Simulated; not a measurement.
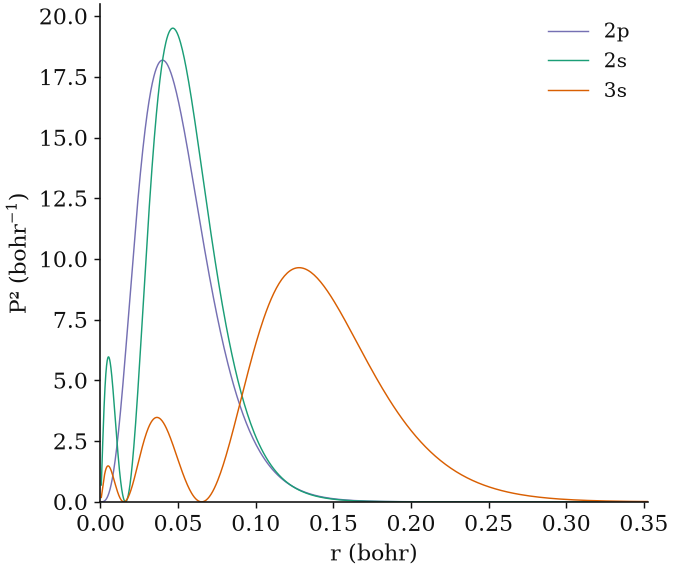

System: the plutonium ion Pu⁷⁶⁺, configuration [Ar]. Level of theory: scalar-relativistic Kohn-Sham, PBEsol, spin-unpolarised, spherical densities, finite nucleus. Computed with the in-house radial solver.

The plot shows the radial probability densities P² of 3s, 2s and 2p.

**Describe it and give its main numbers.**

2p: outer maximum at 0.0400 bohr, ⟨r⟩ = 0.0515 bohr, 0 nodes, eigenvalue −25.56 keV; 2s: outer maximum at 0.0466 bohr, ⟨r⟩ = 0.0551 bohr, 1 node, eigenvalue −29.56 keV; 3s: outer maximum at 0.128 bohr, ⟨r⟩ = 0.136 bohr, 2 nodes, eigenvalue −11.60 keV.

The run behind this took 0.08 s of wall time on one thread (processor not recorded).
